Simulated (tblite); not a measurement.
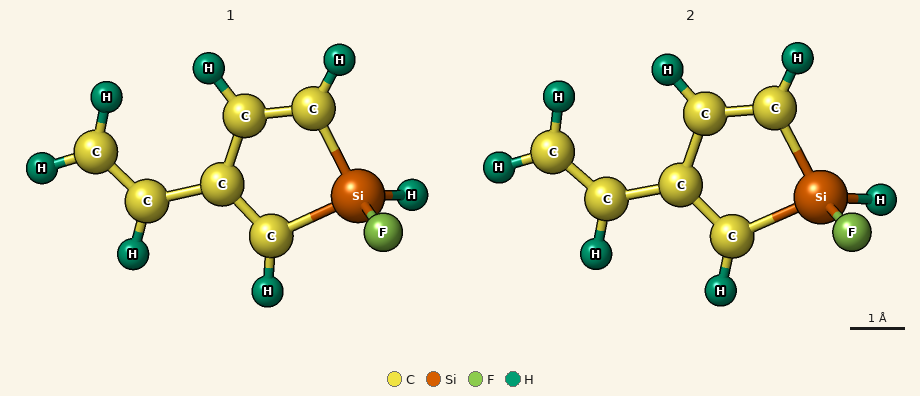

Two geometries of C₆H₇FSi, drawn at one scale. One is the start of a relaxation, the other its converged end. The picture is a ball-and-stick view, seen at a tilt.

All numbers below come from tblite 0.8.0, GFN2-xTB geometry optimisation, gas phase. 

> Which geometry has the lower energy?

Structure 2 is the relaxed one. Over 34 geometry steps the energy falls by 9.25 kcal/mol. An H atom moves most after the best rigid fit: 0.21 Å. By element the largest moves are H 0.21 Å, F 0.19 Å, C 0.06 Å, Si 0.06 Å. Near-neighbour distances that change, for instance: C–C 1.408 → 1.471 Å, F–Si 1.671 → 1.617 Å, C–Si 1.839 → 1.884 Å, C–H 1.113 → 1.079 Å. Bond angles that change, for instance: F–Si–H 115.7° → 104.6°, C–C–H 131.0° → 121.6°, Si–C–H 121.4° → 128.2°.

The GFN2-xTB geometry optimisation behind this (15 atoms in its input) took 0.37 s of wall time on one thread of Arm Neoverse N1, with a peak memory of 0.18 GiB. The host was shared with other jobs.
